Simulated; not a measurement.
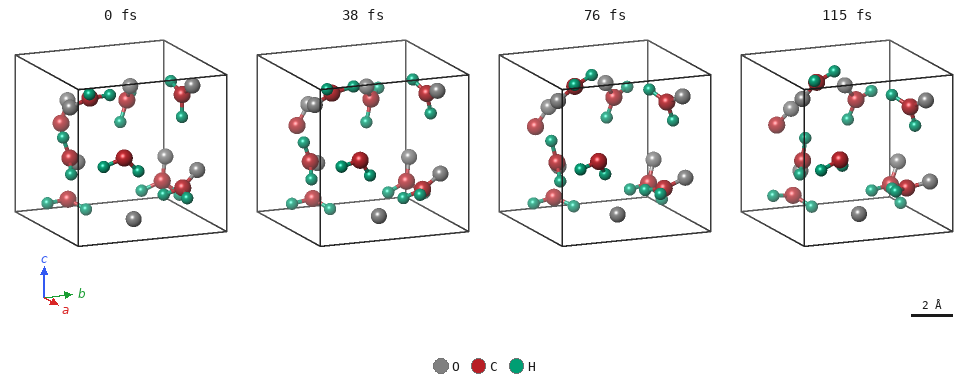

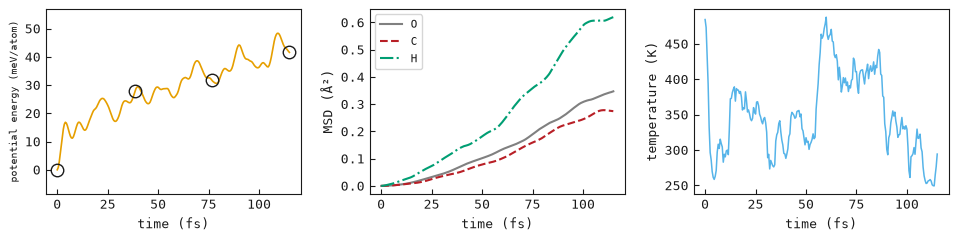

First-principles dynamics of a periodic cell with 8 H2CO at 0.817 g/cm³, 115 fs long. Frames and the history of the run. Style: ball-and-stick. Shown: the simulation cell, slightly off an axis.

Theory: DFT PBE-D3(BJ), scalar-relativistic, plane waves, PAW. Run with plane-wave cutoff 420 eV; k-point mesh 1 × 1 × 1; Fermi-Dirac smearing 0.02 eV; Langevin thermostat (NVT); set temperature 500 K; time step 0.5 fs; H given the mass 2.014 u; friction 0.02 per fs.

**Describe the run.**

Over the second half the temperature averages 366 K (spread ±66 K). The potential energy is still drifting at the end, so the run hasn't reached equilibrium. The potential energy in the second half lies on average 36.9 meV per atom above the first frame. In the second half of the run the atoms are, in the root-mean-square, this far from where they began (common drift taken out): H 0.67 Å, O 0.49 Å, C 0.44 Å. The heavy atoms stay within a fraction of a molecule's size of their starting places; so short a run doesn't tell a liquid from a solid.

Limits of the set-up: masses were changed (H 2.014 u), which shifts the vibrations; the periodic images lie only 7.9 Å apart, so the values are limited by the cell's size.

The run took 8.5 min on 1 thread of Arm Neoverse V2, on a shared host, peak memory 0.47 GiB.
